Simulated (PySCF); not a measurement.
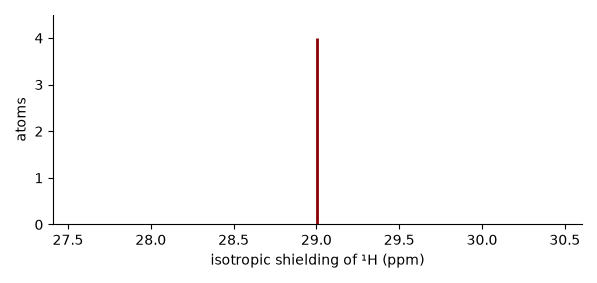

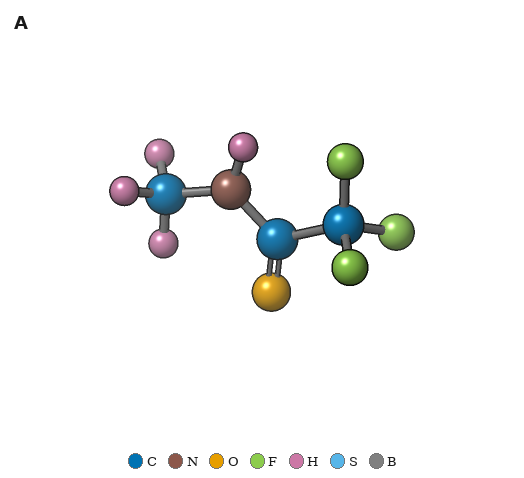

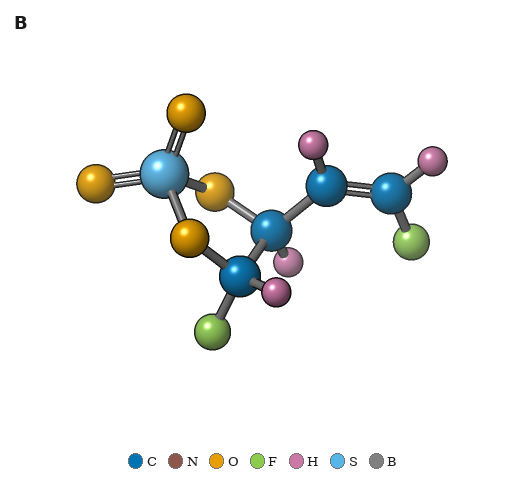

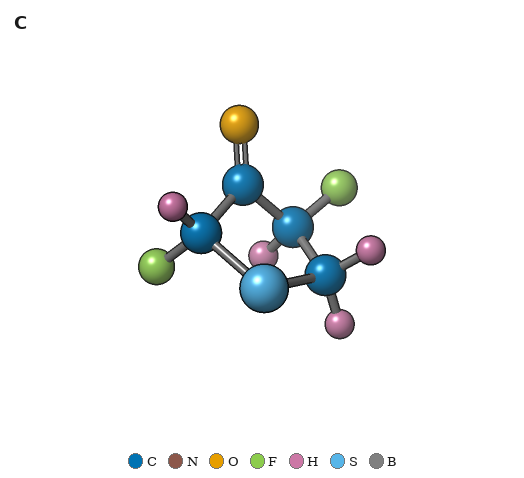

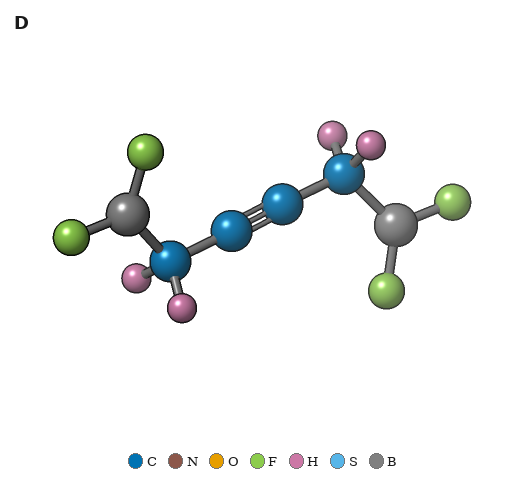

The sticks are computed shieldings of one of the molecules, for one fixed geometry (PBE0-D3(BJ)/def2-SVP) with near-equal lines merged to their mean. Low shielding means a high chemical shift. Method: GIAO PBE0/pcSseg-1 NMR shielding, non-relativistic, IEF-PCM dichloromethane (PySCF 2.14.0).

### Which molecule gives this pattern?

D, `FB(F)CC#CCB(F)F`. Its 4 H atoms give lines at 29.01 (4 atoms) ppm.

Timing: 4 timed runs behind this (PBE0/pcSseg-1 NMR shielding; inputs of 12 to 15 atoms) needed 26 to 70 s of wall time each, on one thread (processor not recorded).
